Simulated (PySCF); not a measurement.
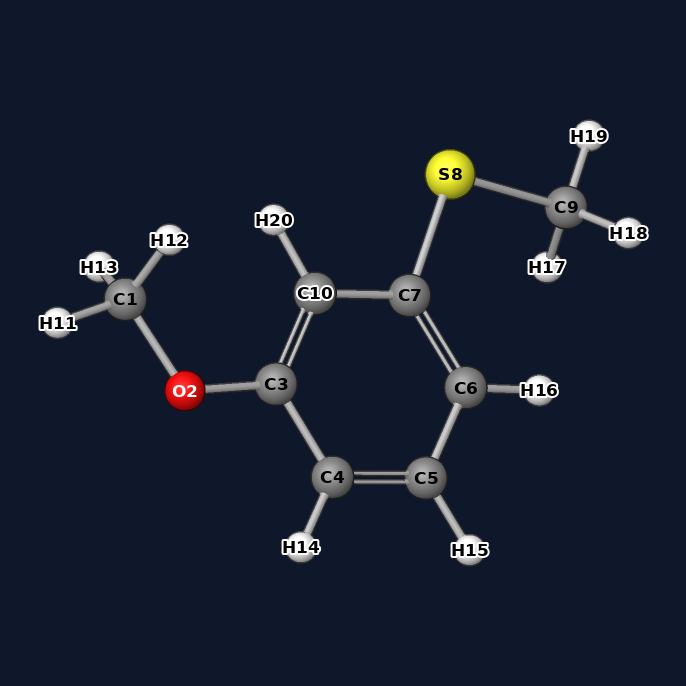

The questions are on isotropic NMR shieldings of the H atoms. Computed geometry: GFN2-xTB optimisation. No frequency run is at hand to confirm it as a minimum. Level of theory: GIAO PBE0/pcSseg-1 NMR shielding, non-relativistic, gas phase (PySCF 2.14.0).

Which H atom is the most shielded (lowest chemical shift)?

Answer. H19 (29.48 ppm).

Which H atom is the least shielded (highest chemical shift)?

Answer. H15 (24.24 ppm).

How wide is the range of H shifts?

Answer. 5.24 ppm.

Give the isotropic NMR shieldings of the H atoms atom by atom.

```csv
atom,σ (ppm)
H11,27.47
H12,28.02
H13,27.97
H14,24.82
H15,24.24
H16,25.20
H17,29.31
H18,29.14
H19,29.48
H20,25.12
```

The PBE0/pcSseg-1 NMR shielding run behind this (20 atoms in its input) needed 48 s on one thread of Arm Neoverse V1, with a peak memory of 1.1 GiB. The host was shared, so the time is rough.
